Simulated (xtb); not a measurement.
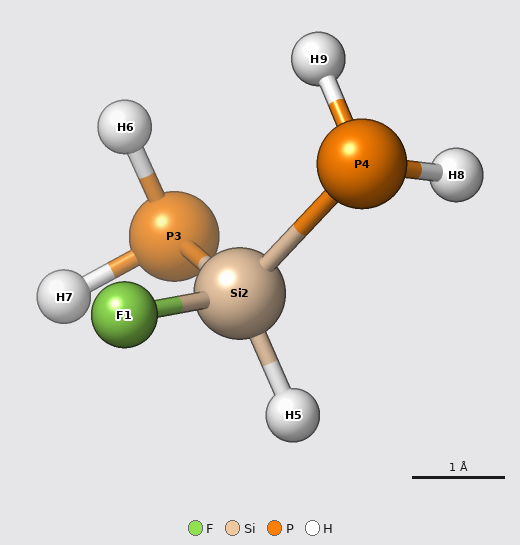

Fig. 1: The input geometry (ball-and-stick view, seen at a tilt; atoms are numbered from 1 in the order of the input).

Geometry relaxation of SiP₂H₅F (part 1 of 5)

- system: SiP₂H₅F, SMILES F[SiH](P)P
- method: GFN2-xTB (xtb 6.7.1)

The geometry comes from this level: GFN2-xTB.

### Log
```
* xtb version 6.7.1
   ID    Z sym.   atoms
    1    9 F      1
    2   14 Si     2
    3   15 P      3, 4
    4    1 H      5-9

           -------------------------------------------------
          |                Calculation Setup                |
           -------------------------------------------------

          program call               : xtb geom.xyz --ohess vtight --gfn 2 -I xtb.inp --parallel 1
          coordinate file            : geom.xyz
          omp threads                :                     1

           -------------------------------------------------
          |                 G F N 2 - x T B                 |
           -------------------------------------------------

      * Hamiltonian:
        H0-scaling (s, p, d)           1.850000    2.230000    2.230000
        zeta-weighting                 0.500000
      * Dispersion:
        s8                             2.700000
        a1                             0.520000
        a2                             5.000000
        s9                             5.000000
      * Repulsion:
        kExp                           1.500000    1.000000
        rExp                           1.000000
      * Coulomb:
        alpha                          2.000000
        third order                    shell-resolved
        anisotropic                    true
        a3                             3.000000
        a5                             4.000000
        cn-shift                       1.200000
        cn-exp                         4.000000
        max-rad                        5.000000

          ...................................................
          :                      SETUP                      :
          :.................................................:
          :  # basis functions                  39          :
          :  # atomic orbitals                  36          :
          :  # shells                           16          :
          :  # electrons                        26          :
          :  max. iterations                   250          :
          :  Hamiltonian                  GFN2-xTB          :
          :  restarted?                      false          :
          :  GBSA solvation                  false          :
          :  PC potential                    false          :
          :  electronic temp.          300.0000000     K    :
          :  accuracy                    1.0000000          :
          :  -> integral cutoff          0.2500000E+02      :
          :  -> integral neglect         0.1000000E-07      :
          :  -> SCF convergence          0.1000000E-05 Eh   :
          :  -> wf. convergence          0.1000000E-03 e    :
          :  Broyden damping             0.4000000          :
          :  net charge                          0          :
          :  unpaired electrons                  0          :
          ...................................................

 iter      E             dE          RMSdq      gap      omega  full diag
   1    -14.0510623 -0.140511E+02  0.687E+00    4.21       0.0  T
   2    -14.1454972 -0.944348E-01  0.337E+00    4.06       1.0  T
   3    -14.1595872 -0.140901E-01  0.220E+00    4.19       1.0  T
   4    -14.1647158 -0.512856E-02  0.970E-01    4.17       1.0  T
   5    -14.1654202 -0.704409E-03  0.499E-01    4.20       1.0  T
   6    -14.1658561 -0.435912E-03  0.212E-01    4.20       1.0  T
   7    -14.1658529  0.322845E-05  0.908E-02    4.19       1.0  T
   8    -14.1658617 -0.884108E-05  0.494E-02    4.19       1.0  T
   9    -14.1658678 -0.612309E-05  0.141E-02    4.19       2.4  T
  10    -14.1658679 -0.345434E-07  0.564E-03    4.19       5.9  T
  11    -14.1658679 -0.114100E-07  0.200E-03    4.19      16.6  T
  12    -14.1658679  0.320560E-08  0.125E-03    4.19      26.6  T
  13    -14.1658679 -0.549585E-08  0.208E-04    4.19     160.5  T
  14    -14.1658679 -0.122391E-11  0.141E-04    4.19     237.2  T

   *** convergence criteria satisfied after 14 iterations ***

         #    Occupation            Energy/Eh            Energy/eV
      -------------------------------------------------------------
         1        2.0000           -0.8636449             -23.5010
       ...           ...                  ...                  ...
         7        2.0000           -0.5129792             -13.9589
         8        2.0000           -0.4789663             -13.0333
         9        2.0000           -0.4750143             -12.9258
        10        2.0000           -0.4509863             -12.2720
        11        2.0000           -0.4451098             -12.1121
        12        2.0000           -0.4167431             -11.3402
        13        2.0000           -0.3889892             -10.5849 (HOMO)
        14                         -0.2349408              -6.3931 (LUMO)
        15                         -0.2268733              -6.1735
        16                         -0.2107174              -5.7339
        17                         -0.1963775              -5.3437
        18                         -0.1802103              -4.9038
       ...                                ...                  ...
        36                          1.2287386              33.4357
      -------------------------------------------------------------
                  HL-Gap            0.1540484 Eh            4.1919 eV
             Fermi-level           -0.3119650 Eh           -8.4890 eV

 SCC (total)                   0 d,  0 h,  0 min,  0.006 sec
 SCC setup                      ...        0 min,  0.000 sec (  1.218%)
 Dispersion                     ...        0 min,  0.000 sec (  0.580%)
 classical contributions        ...        0 min,  0.000 sec (  0.276%)
 integral evaluation            ...        0 min,  0.001 sec ( 15.009%)
 iterations                     ...        0 min,  0.003 sec ( 54.860%)
 molecular gradient             ...        0 min,  0.001 sec ( 26.903%)
 printout                       ...        0 min,  0.000 sec (  1.032%)

         :::::::::::::::::::::::::::::::::::::::::::::::::::::
         ::                     SUMMARY                     ::
         :::::::::::::::::::::::::::::::::::::::::::::::::::::
         :: total energy             -14.093353575052 Eh    ::
         :: gradient norm              0.000355292831 Eh/a0 ::
         :: HOMO-LUMO gap              4.191870805010 eV    ::
         ::.................................................::
         :: SCC energy               -14.165861198909 Eh    ::
         :: -> isotropic ES            0.026821483064 Eh    ::
         :: -> anisotropic ES          0.000407510614 Eh    ::
         :: -> anisotropic XC          0.002357371644 Eh    ::
         :: -> dispersion             -0.006321371778 Eh    ::
         :: repulsion energy           0.072507623857 Eh    ::
         :: add. restraining           0.000000000000 Eh    ::
         :: total charge              -0.000000000000 e     ::
         :::::::::::::::::::::::::::::::::::::::::::::::::::::

      -----------------------------------------------------------
     |                   =====================                   |
     |                        A N C O P T                        |
     |                   =====================                   |
     |               Approximate Normal Coordinate               |
     |                Rational Function Optimizer                |
      -----------------------------------------------------------
      -----------------------------------------------------------
     |                   =====================                   |
     |                        A N C O P T                        |
     |                   =====================                   |
     |               Approximate Normal Coordinate               |
     |                Rational Function Optimizer                |
      -----------------------------------------------------------

          ...................................................
          :                      SETUP                      :
          :.................................................:
          :   optimization level         verytight          :
          :   max. optcycles                   200          :
          :   ANC micro-cycles                  20          :
          :   degrees of freedom                21          :
          :.................................................:
          :   RF solver                   davidson          :
          :   write xtbopt.log                true          :
          :   linear?                        false          :
          :   energy convergence         0.1000000E-06 Eh   :
          :   grad. convergence          0.2000000E-03 Eh/α :
          :   maxmium RF displ.          1.0000000          :
          :   Hlow (freq-cutoff)         0.1000000E-01      :
          :   Hmax (freq-cutoff)         5.0000000          :
          :   S6 in model hess.         20.0000000          :
          ...................................................

generating ANC from exact Hessian ...
Using Lindh-Hessian (1995)
 Shifting diagonal of input Hessian by    1.0476025720278921E-002
 Lowest  eigenvalues of input Hessian
    0.010000    0.000000    0.000000    0.000000    0.000000    0.000000
    0.000000    0.010750    0.011204    0.012344    0.012664    0.013295
    0.014558    0.015278    0.017929    0.024785    0.047744    0.047849
 Highest eigenvalues
    0.529072    0.677586    0.679338    0.693243    0.694796    1.507869

........................................................................
.............................. CYCLE    1 ..............................
........................................................................

 iter      E             dE          RMSdq      gap      omega  full diag
   1    -14.1658679 -0.141659E+02  0.235E-05    4.19       0.0  T
   2    -14.1658679 -0.129674E-12  0.141E-05    4.19    2357.7  T
   3    -14.1658679 -0.159872E-13  0.630E-06    4.19    5293.8  T
     SCC iter.                  ...        0 min,  0.001 sec
     gradient                   ...        0 min,  0.001 sec
 * total energy  :   -14.0933536 Eh     change       -0.3074163E-10 Eh
   gradient norm :     0.0003146 Eh/α   predicted     0.0000000E+00 (-100.00%)
   displ. norm   :     0.0106709 α      lambda       -0.9730688E-06
   maximum displ.:     0.0061218 α      in ANC's #2, #5, #7, ...

........................................................................
.............................. CYCLE    2 ..............................
........................................................................

 iter      E             dE          RMSdq      gap      omega  full diag
   1    -14.1657704 -0.141658E+02  0.144E-02    4.19       0.0  T
   2    -14.1657704 -0.215138E-07  0.915E-03    4.19       3.6  T
   3    -14.1657704 -0.494018E-08  0.319E-03    4.19      10.4  T
   4    -14.1657704  0.202826E-09  0.150E-03    4.19      22.3  T
   5    -14.1657704 -0.911262E-09  0.989E-04    4.19      33.7  T
   6    -14.1657704 -0.108343E-08  0.330E-04    4.19     101.1  T
     SCC iter.                  ...        0 min,  0.001 sec
     gradient                   ...        0 min,  0.001 sec
 * total energy  :   -14.0933539 Eh     change       -0.3652351E-06 Eh
   gradient norm :     0.0003492 Eh/α   predicted    -0.4858717E-06 (  33.03%)
   displ. norm   :     0.0093036 α      lambda       -0.7305612E-06
   maximum displ.:     0.0066245 α      in ANC's #2, #3, #9, ...

........................................................................
.............................. CYCLE    3 ..............................
........................................................................

 iter      E             dE          RMSdq      gap      omega  full diag
   1    -14.1657814 -0.141658E+02  0.131E-02    4.19       0.0  T
   2    -14.1657815 -0.311119E-07  0.775E-03    4.19       4.3  T
   3    -14.1657815 -0.392186E-08  0.293E-03    4.19      11.4  T
   4    -14.1657815 -0.809143E-09  0.756E-04    4.19      44.1  T
   5    -14.1657815 -0.373230E-10  0.353E-04    4.19      94.4  T
     SCC iter.                  ...        0 min,  0.001 sec
     gradient                   ...        0 min,  0.001 sec
 * total energy  :   -14.0933544 Eh     change       -0.4526017E-06 Eh
   gradient norm :     0.0002037 Eh/α   predicted    -0.3639528E-06 ( -19.59%)
   displ. norm   :     0.0101741 α      lambda       -0.6734967E-06
   maximum displ.:     0.0072042 α      in ANC's #2, #3, #5, ...

........................................................................
.............................. CYCLE    4 ..............................
........................................................................

 iter      E             dE          RMSdq      gap      omega  full diag
   1    -14.1658401 -0.141658E+02  0.146E-02    4.19       0.0  T
   2    -14.1658402 -0.380255E-07  0.915E-03    4.19       3.6  T
   3    -14.1658402  0.179685E-07  0.327E-03    4.19      10.2  T
   4    -14.1658402 -0.217926E-07  0.195E-03    4.19      17.1  T
   5    -14.1658402 -0.518164E-08  0.863E-04    4.19      38.6  T
   6    -14.1658402 -0.723048E-10  0.325E-04    4.19     102.6  T
     SCC iter.                  ...        0 min,  0.001 sec
     gradient                   ...        0 min,  0.001 sec
 * total energy  :   -14.0933545 Eh     change       -0.6909722E-07 Eh
   gradient norm :     0.0003834 Eh/α   predicted    -0.3354896E-06 ( 385.53%)
   displ. norm   :     0.0052026 α      lambda       -0.6087792E-06
   maximum displ.:     0.0034417 α      in ANC's #2, #10, #7, ...

........................................................................
.............................. CYCLE    5 ..............................
........................................................................

 iter      E             dE          RMSdq      gap      omega  full diag
   1    -14.1658084 -0.141658E+02  0.138E-02    4.19       0.0  T
   2    -14.1658084 -0.283099E-07  0.882E-03    4.19       3.8  T
   3    -14.1658084  0.143234E-07  0.329E-03    4.19      10.1  T
   4    -14.1658084 -0.179250E-07  0.178E-03    4.19      18.7  T
   5    -14.1658084 -0.517434E-08  0.574E-04    4.19      58.0  T
   6    -14.1658084 -0.555236E-10  0.269E-04    4.19     124.1  T
     SCC iter.                  ...        0 min,  0.001 sec
     gradient                   ...        0 min,  0.001 sec
 * total energy  :   -14.0933548 Eh     change       -0.3702857E-06 Eh
   gradient norm :     0.0001332 Eh/α   predicted    -0.3042538E-06 ( -17.83%)
   displ. norm   :     0.0064538 α      lambda       -0.3977737E-06
   maximum displ.:     0.0039521 α      in ANC's #2, #10, #9, ...

........................................................................
.............................. CYCLE    6 ..............................
........................................................................
```

The xtb run behind this (9 atoms in its input) took 0.32 s of wall time on one thread of Intel Xeon 6975P-C (Granite Rapids). The command was `xtb geom.xyz --ohess vtight --gfn 2 -I xtb.inp --parallel 1 > run.log 2> xtb.err`. The host was shared with other jobs, which can slow a run.
